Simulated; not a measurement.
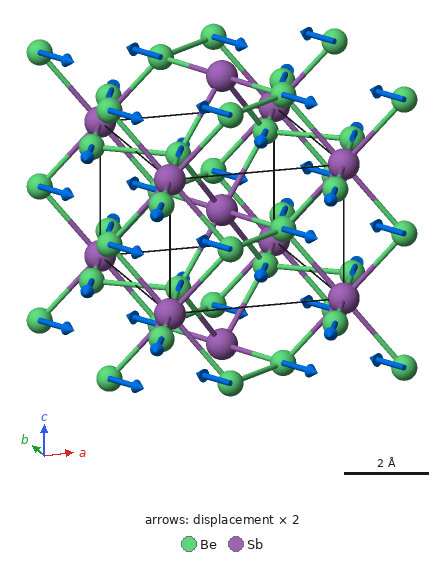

A relaxation of solid Be2Sb (built on the marcasite_58 type) (coarse preliminary run). The starting structure is drawn; blue arrows show the displacements (the part carried along by the change of the cell is left out), 2 times their true length.

Style: ball-and-stick. Shown: the cell of the calculation, slightly off an axis.

Case: marcasite type (Pnnm, No. 58).

All numbers below come from DFT PBE, scalar-relativistic, plane waves, PAW. Set-up: plane-wave cutoff 420 eV; k-point mesh 4 × 4 × 6; occupations gaussian; smearing width 0.1 eV; no spin polarisation; cell and atoms relaxed; force threshold 0.04 eV/Å; at most 70 steps.

Q: What happened in the run?

A: Over 15 accepted moves (20 points after the start) the energy falls by 719 meV per atom. Largest force component: 1 eV/Å at the start, 0.016 eV/Å at the end. The pressure goes from 39.74 to 0.13 GPa. The line search rejected the trial steps at points 7, 16, 18 of the run, counted from 0. At 2 points the geometry stayed and the basis and grid were re-selected for the new cell (energy shift of 12.5 meV per atom at most each time). The largest moves relative to the cell, 0.61 Å, are those of Be atoms. Sb stays in place. The drawn cell changes as follows: a 4.388 → 4.585 Å (+4.5 %), b 5.356 → 4.545 Å (−15.1 %), c 3.343 → 4.747 Å (+42.0 %); the volume changes by +25.9 %. Among the contacts that change: Be–Sb 3.442 → 2.559 Å, Be–Be 2.933 → 2.233 Å, Be–Sb 2.224 → 2.623 Å, Be–Sb 2.211 → 2.559 Å. Among the angles between lasting bonds that change: Be–Be–Sb 103.0° → 62.6°, Sb–Be–Sb 97.5° → 129.6°, Be–Sb–Be 97.5° → 129.6°. The space group (tolerance 0.01 Å) goes from Pnnm (No. 58) to Immm (No. 71).

The PBE cell relaxation behind this (6 atoms in its input) needed 3 min of wall time on one thread of Intel Xeon Platinum 8259CL (Skylake/Cascade Lake), with a peak memory of 0.46 GiB. Command: `dft run input.yaml --threads 1 --pin off --max-ram 2560MiB --backend cpu --events-out ev --progress --plain --runs-dir out`. The host was shared, and the program was a development build.
